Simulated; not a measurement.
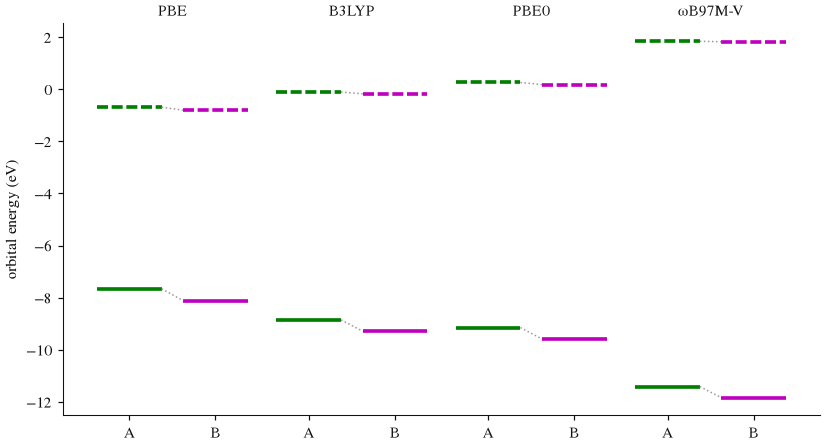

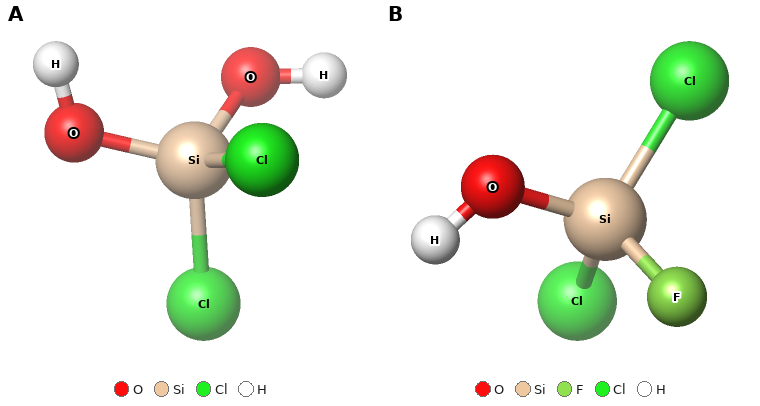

One change: A, SiH₂O₂Cl₂ (SMILES O[Si](O)(Cl)Cl), becomes B, SiHOCl₂F (SMILES O[Si](F)(Cl)Cl). OH on Si is replaced by F. HOMO (solid) and LUMO (dashed) computed in def2-TZVPP at PBE0-D4/def2-TZVP geometries, both minima by their frequencies, gas phase. Empty levels above zero depend strongly on the basis.

What does the change do to HOMO and LUMO?

Answer. PBE: the HOMO falls by 0.46 eV, the LUMO falls by 0.11 eV, and the separation goes from 6.97 to 7.31 eV. B3LYP: the HOMO falls by 0.43 eV, the LUMO falls by 0.07 eV, and the separation goes from 8.75 to 9.11 eV. PBE0: the HOMO falls by 0.44 eV, the LUMO falls by 0.08 eV, and the separation goes from 9.41 to 9.77 eV. ωB97M-V: the HOMO falls by 0.42 eV, the LUMO falls by 0.02 eV, and the separation goes from 13.25 to 13.66 eV.

Do the functionals agree on the effect?

Answer. They agree on the direction for both levels; the HOMO shift lies between −0.46 and −0.42 eV and the LUMO shift between −0.11 and −0.02 eV, while the separations themselves differ by up to 6.4 eV between functionals.
